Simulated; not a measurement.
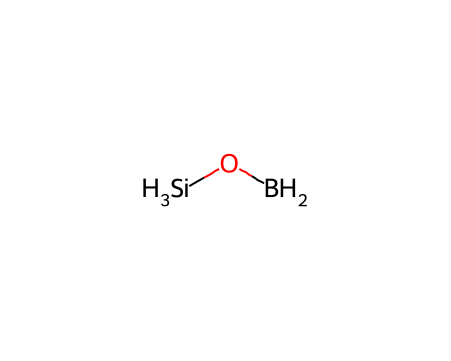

> Give its SMILES.

BO[SiH3]

> What is the molecular formula?

BH5OSi.

> An optimisation with PBE0-D4/def2-TZVP gave a structure of which point group?

Cs.

The parts below concern this one geometry. Atoms keep their numbers from picture to picture. Computed geometry: PBE0-D4/def2-TZVP optimisation.

Shape

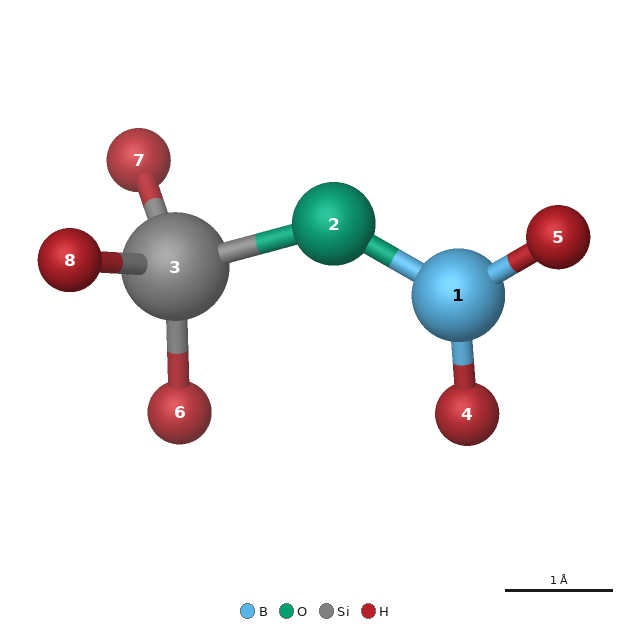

Atoms carry their numbers in the input.

Which atoms are bonded, and how long are the bonds?

| bond | length (Å) | order |
| --- | --- | --- |
| B1–O2 | 1.347 | single |
| B1–H4 | 1.204 | single |
| B1–H5 | 1.199 | single |
| O2–Si3 | 1.658 | single |
| Si3–H6 | 1.485 | single |
| Si3–H7 | 1.482 | single |
| Si3–H8 | 1.482 | single |

Vibrations

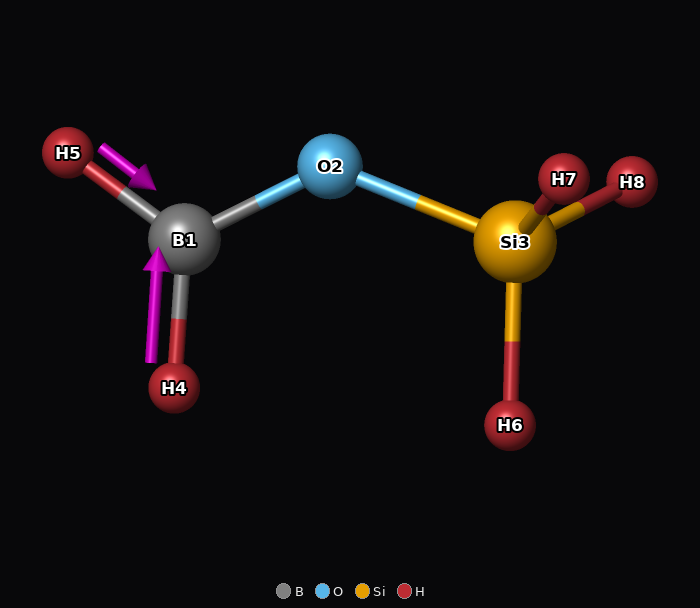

The arrows show one normal mode. Harmonic vibrations computed with RKS PBE0-D4/def2-TZVP at a stationary point of the same level.

> Describe the motion.

Mostly in-phase stretching of 2 B–H bonds.

> Estimate its harmonic wavenumber.

2537 cm⁻¹; it is mode 17 of 18 counted from the lowest.

Electronic properties

Level of theory: RKS r2SCANh-D4/def2-TZVPP.

Predict the main results.

- HOMO energy (Kohn–Sham orbital): −7.89 eV
- LUMO energy (Kohn–Sham orbital): −0.91 eV
- HOMO–LUMO gap: 6.99 eV
- dispersion correction: −2.8 kJ/mol

Charges

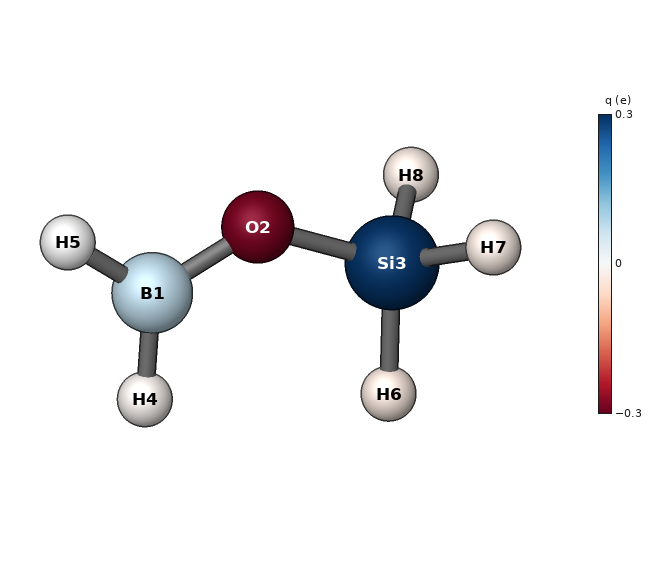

Atoms are coloured by their Mulliken charges. Level of theory: RKS PBE0-D4/def2-TZVP.

> Which atom carries the highest charge (most positive or least negative)?

Si3 (0.29 e).

> And the lowest?

O2 (−0.29 e).

Give the Mulliken charges atom by atom.

```json
{"atom": "B1", "value (e)": "0.08"}
{"atom": "O2", "value (e)": "−0.29"}
{"atom": "Si3", "value (e)": "0.29"}
{"atom": "H4", "value (e)": "−0.01"}
{"atom": "H5", "value (e)": "0.00"}
{"atom": "H6", "value (e)": "−0.03"}
{"atom": "H7", "value (e)": "−0.02"}
{"atom": "H8", "value (e)": "−0.02"}
```

Dipole moment

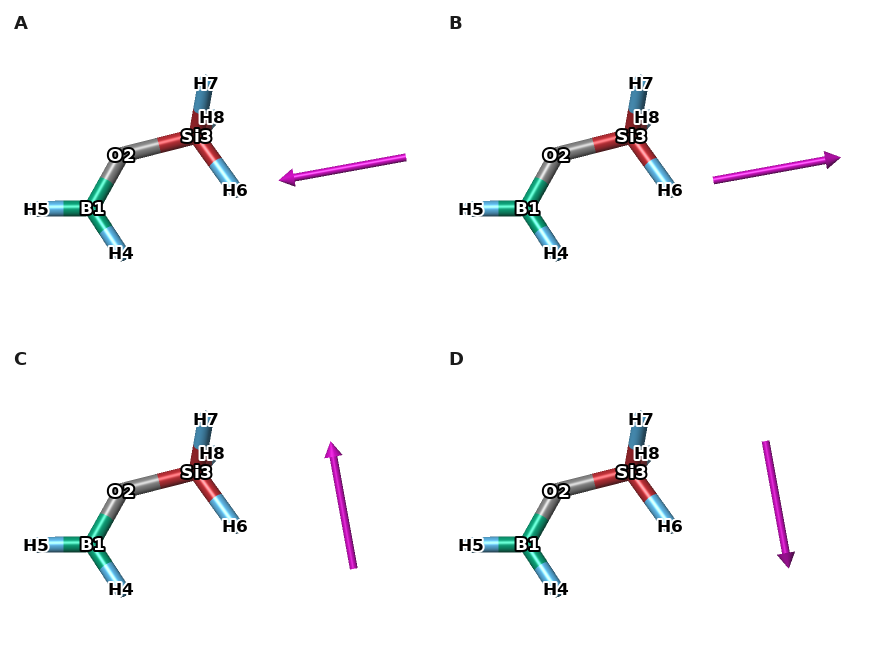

The same molecule four times, each with an arrow. Properties computed with RKS B3LYP-D4/def2-TZVPP.

> Which arrow points along the dipole moment, from the negative to the positive end?

B. The dipole moment is 0.99 D; it points from the side of H5 to the side of H6 (the outermost atoms at the two ends).

Mulliken values depend strongly on the basis set and can even reverse the polarity of a bond.

Wall time of the runs with 8 atoms in the input: B3LYP-D4/def2-TZVPP single point, 1.2 s; r2SCANh-D4/def2-TZVPP single point, 1.8 s; PBE0-D4/def2-TZVP relaxation, 10 s; PBE0-D4/def2-TZVP vibrational analysis, 25 s. They ran on 4 threads of Arm Neoverse V2. Launch command: `dft run in.yaml --threads 4 --pin off --events-out ev --progress --plain --max-ram 10444MiB`. Each time covers all that its run computed. The hosts were shared, and the program was a development build.
